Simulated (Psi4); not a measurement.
## Property calculation, with input and output: SiNH$_{2}$F$_{2}$

System: SiNH$_{2}$F$_{2}$, multiplicity 2, SMILES [NH][SiH](F)F.
Method: SCAN/cc-pVDZ, UKS (Psi4 1.11).

The geometry comes from this level: PBE0-D4/def2-TZVP.

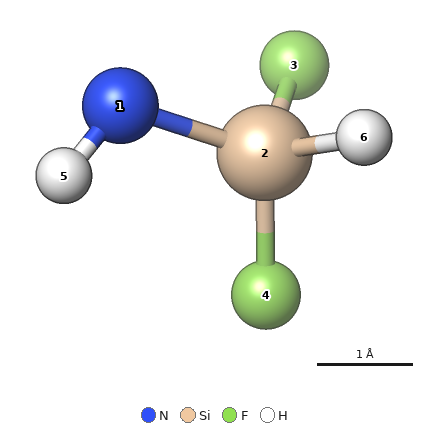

*The structure (ball-and-stick view, seen at a tilt; atoms are numbered from 1 in the order of the input).*

Bond lengths as drawn: F–Si 1.58 to 1.59 Å, H–N 1.02 Å, H–Si 1.47 Å and N–Si 1.73 Å.

Input file (calc.dat):
```
memory 1600 MB

molecule {
  0 2
  N     -0.04799904     1.89293866    -1.70774550
  Si     0.35526851    -0.46279393     0.51589523
  F      2.98331063    -1.77898817    -0.00888171
  F     -1.71700516    -2.62709726     0.39192920
  H     -1.84777420     2.18584621    -2.33664635
  H      0.35375673     0.66915202     3.05814379
  units bohr
  symmetry c1
}

set reference uks
set puream true
set scf_type pk
set dft_radial_points 99
set dft_spherical_points 590
set d_convergence 1e-06
set e_convergence 1e-06
set maxiter 100

energy_value, wavefunction = energy('scan/cc-pVDZ', return_wfn=True)
oeprop(wavefunction, 'DIPOLE', 'QUADRUPOLE', 'MULLIKEN_CHARGES', 'LOWDIN_CHARGES', title='SCAN')
print_variables()
```

Machine: 1 thread of AMD EPYC (Zen 5), 16 GiB of memory available, shared host.

Launched with:
```bash
psi4 -i calc.dat -o calc.out -n 1
```

Log:
```
Psi4 1.11 release

   => Loading Basis Set <=

    Name: CC-PVDZ
    Role: ORBITAL
    Keyword: BASIS

         ---------------------------------------------------------
                                   SCF
                              UKS Reference
                        1 Threads,   1525 MiB Core
         ---------------------------------------------------------

  ==> Geometry <==

    Molecular point group: c1
    Full point group: C1

    Geometry (in Bohr), charge = 0, multiplicity = 2:

       Center              X                  Y                   Z               Mass
    ------------   -----------------  -----------------  -----------------  -----------------
         N           -0.436074501186     2.713402430004    -1.689742748320    14.003074004430
         SI          -0.032806951186     0.357669840004     0.533897981680    27.976926534650
         F            2.595235168814    -0.958524399996     0.009121041680    18.998403162730
         F           -2.105080621186    -1.806633489996     0.409931951680    18.998403162730
         H           -2.235849661186     3.006309980004    -2.318643598320     1.007825032230
         H           -0.034318731186     1.489615790004     3.076146541680     1.007825032230

  Running in c1 symmetry.

  Rotational constants: A =      0.23946  B =      0.22821  C =      0.13326 [cm^-1]
  Rotational constants: A =   7178.93791  B =   6841.48720  C =   3994.93146 [MHz]
  Nuclear repulsion =  175.745953263484182

  Charge       = 0
  Multiplicity = 2
  Electrons    = 41
  Nalpha       = 21
  Nbeta        = 20

  ==> Algorithm <==

  SCF Algorithm Type is PK.
  DIIS enabled.
  MOM disabled.
  Fractional occupation disabled.
  Guess Type is SAD.
  Energy threshold   = 1.00e-06
  Density threshold  = 1.00e-06
  Integral threshold = 1.00e-12

  ==> Primary Basis <==

  Basis Set: CC-PVDZ
    Blend: CC-PVDZ
    Number of shells: 32
    Number of basis functions: 70
    Number of Cartesian functions: 74
    Spherical Harmonics?: true
    Max angular momentum: 2

  ==> DFT Potential <==

   => LibXC <=

    Version 7.1.2

   => Composite Functional: SCAN <=

    Deriv               =              1
    GGA                 =           TRUE
    Meta                =           TRUE

    Exchange Hybrid     =          FALSE
    MP2 Hybrid          =          FALSE

   => Exchange Functionals <=

    1.0000   XC_MGGA_X_SCAN

   => Correlation Functionals <=

    1.0000   XC_MGGA_C_SCAN

   => LibXC Density Thresholds  <==

    XC_MGGA_C_SCAN:  1.00E-15
    XC_MGGA_X_SCAN:  1.00E-15

   => Molecular Quadrature <=

    Radial Scheme          =       TREUTLER
    Pruning Scheme         =           NONE
    Nuclear Scheme         =       TREUTLER

    Blocking Scheme        =         OCTREE
    BS radius alpha        =              1
    Pruning alpha          =              1
    Radial Points          =             99
    Spherical Points       =            590
    Total Points           =         335465
    Total Blocks           =           2488
    Max Points             =            256
    Max Functions          =             70
    Weights Tolerance      =       1.00E-15

  ==> Integral Setup <==

  Using in-core PK algorithm.
   Calculation information:
      Number of atoms:                   6
      Number of AO shells:              32
      Number of primitives:            126
      Number of atomic orbitals:        74
      Number of basis functions:        70

      Integral cutoff                 1.00e-12
      Number of threads:                 1

  Performing in-core PK
  Using 6177710 doubles for integral storage.
  We computed 136973 shell quartets total.
  Whereas there are 139656 unique shell quartets.

  ==> DiskJK: Disk-Based J/K Matrices <==

    J tasked:                  Yes
    K tasked:                   No
    wK tasked:                  No
    Memory [MiB]:              183
    Schwarz Cutoff:          1E-12

  Cached 50.0% of DFT collocation blocks in 0.675 [GiB].

  Minimum eigenvalue in the overlap matrix is 2.0103479465E-02.
  Reciprocal condition number of the overlap matrix is 5.2824384150E-03.
    Using symmetric orthogonalization.

  ==> Pre-Iterations <==

  SCF Guess: Superposition of Atomic Densities via on-the-fly atomic UHF (no occupation information).

   -------------------------
    Irrep   Nso     Nmo
   -------------------------
     A         70      70
   -------------------------
    Total      70      70
   -------------------------

  ==> Iterations <==

                        Total Energy        Delta E     RMS |[F,P]|

   @UKS iter SAD:  -544.59241918439693   -5.44592e+02   0.00000e+00
   @UKS iter   1:  -544.95682171478893   -3.64403e-01   9.54708e-03 ADIIS/DIIS
   @UKS iter   2:  -544.73048091637816    2.26341e-01   1.37114e-02 ADIIS/DIIS
   @UKS iter   3:  -545.13542562147416   -4.04945e-01   9.16386e-04 ADIIS/DIIS
   @UKS iter   4:  -545.13726753529056   -1.84191e-03   5.33057e-04 ADIIS/DIIS
   @UKS iter   5:  -545.13773344400340   -4.65909e-04   2.61347e-04 ADIIS/DIIS
   @UKS iter   6:  -545.13785565416947   -1.22210e-04   3.72559e-05 DIIS
   @UKS iter   7:  -545.13786127265121   -5.61848e-06   1.24197e-05 DIIS
   @UKS iter   8:  -545.13786222727015   -9.54619e-07   7.67314e-06 DIIS
   @UKS iter   9:  -545.13786248330791   -2.56038e-07   5.16409e-06 DIIS
   @UKS iter  10:  -545.13786265673241   -1.73424e-07   1.76160e-06 DIIS
   @UKS iter  11:  -545.13786272567313   -6.89407e-08   6.80005e-07 DIIS
  Energy and wave function converged.

  ==> Post-Iterations <==

   Electrons on quadrature grid:
      Nalpha   =   20.9999998667 ; deviation = -1.333e-07
      Nbeta    =   19.9999998751 ; deviation = -1.249e-07
      Ntotal   =   40.9999997418 ; deviation = -2.582e-07

   @Spin Contamination Metric:   4.383294077E-03
   @S^2 Expected:                7.500000000E-01
   @S^2 Observed:                7.543832941E-01
   @S   Expected:                5.000000000E-01
   @S   Observed:                5.000000000E-01

    Orbital Energies [Eh]
    ---------------------

    Alpha Occupied:

       1A    -65.957401     2A    -24.507281     3A    -24.506152
       4A    -14.216132     5A     -5.300215     6A     -3.646099
       7A     -3.643879     8A     -3.641184     9A     -1.178654
      10A     -1.159355    11A     -0.837509    12A     -0.539264
      13A     -0.465484    14A     -0.451073    15A     -0.443806
      16A     -0.406461    17A     -0.392275    18A     -0.380668
      19A     -0.355755    20A     -0.313827    21A     -0.289250

    Alpha Virtual:

      22A      0.042019    23A      0.044381    24A      0.059535
      25A      0.117493    26A      0.133670    27A      0.261123
      28A      0.314515    29A      0.331409    30A      0.347455
      31A      0.383767    32A      0.424534    33A      0.456808
      34A      0.575855    35A      0.674539    36A      0.721095
      37A      0.746598    38A      0.785800    39A      0.879351
      40A      0.931589    41A      1.137306    42A      1.182743
      43A      1.202391    44A      1.218643    45A      1.245456
      46A      1.304584    47A      1.317974    48A      1.342609
      49A      1.413194    50A      1.492057    51A      1.524504
      52A      1.887994    53A      1.929494    54A      1.989839
      55A      2.092232    56A      2.139657    57A      2.232817
      58A      2.295256    59A      2.364534    60A      2.876355
      61A      3.531882    62A      3.547199    63A      3.560845
      64A      3.561676    65A      3.572464    66A      3.643083
      67A      3.680824    68A      3.742843    69A      3.880436
      70A      3.883314

    Beta Occupied:

       1A    -65.957514     2A    -24.507230     3A    -24.505937
       4A    -14.194892     5A     -5.300407     6A     -3.646294
       7A     -3.644172     8A     -3.641507     9A     -1.178284
      10A     -1.159001    11A     -0.772311    12A     -0.535376
      13A     -0.461480    14A     -0.447110    15A     -0.439147
      16A     -0.402151    17A     -0.390796    18A     -0.379781
      19A     -0.345531    20A     -0.269601

    Beta Virtual:

      21A     -0.175026    22A      0.042873    23A      0.056736
      24A      0.068731    25A      0.131474    26A      0.142453
      27A      0.266576    28A      0.319686    29A      0.333816
      30A      0.349124    31A      0.384607    32A      0.433379
      33A      0.462323    34A      0.577168    35A      0.680024
      36A      0.733439    37A      0.789462    38A      0.838985
      39A      0.883814    40A      0.937141    41A      1.150896
      42A      1.184878    43A      1.211572    44A      1.222078
      45A      1.253535    46A      1.311556    47A      1.326160
      48A      1.349328    49A      1.416533    50A      1.496510
      51A      1.540568    52A      1.915975    53A      1.955810
      54A      1.996496    55A      2.118356    56A      2.167816
      57A      2.253074    58A      2.294645    59A      2.378357
      60A      2.864817    61A      3.532470    62A      3.547544
      63A      3.561029    64A      3.561818    65A      3.572675
      66A      3.644150    67A      3.681441    68A      3.743486
      69A      3.880906    70A      3.884396

    Final Occupation by Irrep:
              A
    DOCC [    20 ]
    SOCC [     1 ]
    NA   [    21 ]
    NB   [    20 ]

  @UKS Final Energy:  -545.13786272567313

   => Energetics <=

    Nuclear Repulsion Energy =            175.7459532634841821
    One-Electron Energy =               -1105.1578458546312049
    Two-Electron Energy =                 433.8635374235268500
    DFT Exchange-Correlation Energy =     -49.5895075580528655
    Empirical Dispersion Energy =           0.0000000000000000
    VV10 Nonlocal Energy =                  0.0000000000000000
    Total Energy =                       -545.1378627256731306

  UHF NO Occupations:
  HONO-2 :   19  A 1.9997218
  HONO-1 :   20  A 1.9984650
  HONO-0 :   21  A 1.0000000
  LUNO+0 :   22  A 0.0015350
  LUNO+1 :   23  A 0.0002782
  LUNO+2 :   24  A 0.0002319
  LUNO+3 :   25  A 0.0001421

Computation Completed

Properties will be evaluated at   0.000000,   0.000000,   0.000000 [a0]

Properties computed using the SCF density matrix

 Multipole Moments:

 ------------------------------------------------------------------------------------
     Multipole            Electronic (a.u.)      Nuclear  (a.u.)        Total (a.u.)
 ------------------------------------------------------------------------------------

 L = 1.  Multiply by 2.5417464519 to convert [e a0] to [Debye]
 Dipole X            :          0.7663728           -1.3705963           -0.6042235
 Dipole Y            :         -3.1991788            3.6106995            0.4115208
 Dipole Z            :         -0.0901407            0.1753524            0.0852117
 Magnitude           :                                                    0.7360003

 ------------------------------------------------------------------------------------

	total time  =         20 seconds =       0.33 minutes

Properties will be evaluated at   0.000000,   0.000000,   0.000000 [a0]

Properties computed using the SCAN density matrix

 Multipole Moments:

 ------------------------------------------------------------------------------------
     Multipole            Electronic (a.u.)      Nuclear  (a.u.)        Total (a.u.)
 ------------------------------------------------------------------------------------

 L = 1.  Multiply by 2.5417464519 to convert [e a0] to [Debye]
 Dipole X            :          0.7663728           -1.3705963           -0.6042235
 Dipole Y            :         -3.1991788            3.6106995            0.4115208
 Dipole Z            :         -0.0901407            0.1753524            0.0852117
 Magnitude           :                                                    0.7360003

 L = 2.  Multiply by 1.3450342976 to convert [e a0^2] to [Debye ang]
 Quadrupole XX       :       -128.5649989          106.8458864          -21.7191124
 Quadrupole XY       :          1.1828474           -3.3801587           -2.1973113
 Quadrupole XZ       :         -0.8224021            2.4379102            1.6155081
 Quadrupole YY       :       -124.5707463          102.2299545          -22.3407918
 Quadrupole YZ       :         38.9787751          -38.5535764            0.4251987
 Quadrupole ZZ       :        -60.4488499           40.3292049          -20.1196450
 Traceless XX        :        -24.0368005           23.7108712           -0.3259293
 Traceless YY        :        -20.0425480           19.0949392           -0.9476088
 Traceless ZZ        :         44.0793485          -42.8058104            1.2735381

 ------------------------------------------------------------------------------------
  Mulliken Charges: (a.u.)
   Center  Symbol    Alpha    Beta     Spin     Total
       1     N     4.12740  3.13122  0.99618 -0.25862
       2    SI     6.59049  6.59403 -0.00355  0.81548
       3     F     4.64819  4.64294  0.00525 -0.29113
       4     F     4.65089  4.64914  0.00175 -0.30003
       5     H     0.41469  0.44908 -0.03439  0.13623
       6     H     0.56834  0.53358  0.03476 -0.10192

   Total alpha = 21.00000, Total beta = 20.00000, Total charge =  0.00000

  Lowdin Charges: (a.u.)
   Center  Symbol    Alpha    Beta     Spin     Total
       1     N     3.99359  3.07705  0.91654 -0.07063
       2    SI     6.87516  6.82752  0.04764  0.29732
       3     F     4.54924  4.54339  0.00585 -0.09263
       4     F     4.55248  4.55101  0.00147 -0.10349
       5     H     0.47774  0.47381  0.00393  0.04845
       6     H     0.55179  0.52723  0.02456 -0.07902

  Total alpha = 21.00000, Total beta = 20.00000, Total charge =  0.00000

  Variable Map:
  ----------------------------------------------------------------------------
  "CURRENT ENERGY"              =>    -545.137862725673
  "CURRENT REFERENCE ENERGY"    =>    -545.137862725673
  "DD SOLVATION ENERGY"         =>       0.000000000000
  "DFT FUNCTIONAL TOTAL ENERGY" =>    -545.137862725673
  "DFT TOTAL ENERGY"            =>    -545.137862725673
  "DFT VV10 ENERGY"             =>       0.000000000000
  "DFT XC ENERGY"               =>     -49.589507558053
  "GRID ELECTRONS ALPHA"        =>      20.999999866722
  "GRID ELECTRONS BETA"         =>      19.999999875063
  "GRID ELECTRONS TOTAL"        =>      40.999999741784
  "NUCLEAR REPULSION ENERGY"    =>     175.745953263484
  "ONE-ELECTRON ENERGY"         =>   -1105.157845854631
  "PCM POLARIZATION ENERGY"     =>       0.000000000000
  "PE ENERGY"                   =>       0.000000000000
  "SCF ITERATION ENERGY"        =>    -545.137862725673
  "SCF ITERATIONS"              =>      11.000000000000
  "SCF TOTAL ENERGY"            =>    -545.137862725673
  "TWO-ELECTRON ENERGY"         =>     433.863537423527
  "XC GRID RADIAL POINTS"       =>      99.000000000000
  "XC GRID SPHERICAL POINTS"    =>     590.000000000000
  "XC GRID TOTAL POINTS"        =>  335465.000000000000

  Array Variable Map:
  ----------------------------------------------------------------------------
  "CURRENT DIPOLE"              =>      -0.604223475705 ... 0.085211651343 1 by 3
  "SCAN DIPOLE"                 =>      -0.604223475705 ... 0.085211651343 1 by 3
  "SCAN QUADRUPOLE"             =>     -21.719112406602 ... -20.119644950319 1 by 6
  "SCF DIPOLE"                  =>      -0.604223475705 ... 0.085211651343 1 by 3
  "SCF TOTAL ENERGIES"          =>    -544.592419184397 ... -545.137862725673 1 by 12

    Psi4 run time: 0:00:19.97
```

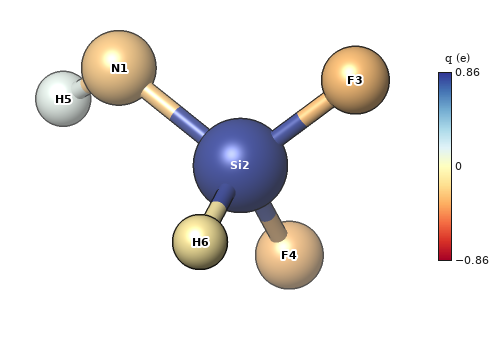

*Mulliken charges, as the colour of each atom (ball-and-stick view, seen at a tilt; atoms are numbered from 1 in the order of the input; Mulliken charges depend strongly on the basis).*

By element: N −0.26, Si +0.82, F −0.30 to −0.29 and H −0.10 to +0.14 e.

Summary:

| quantity | value |
| --- | --- |
| outcome | converged |
| total energy | −545.137863 hartree |
| basis functions | 70 |
| ⟨S²⟩ | 0.754 |
| dipole moment | 1.87 D |
| wall time | 21 s |
| peak memory | 1.1 GiB |
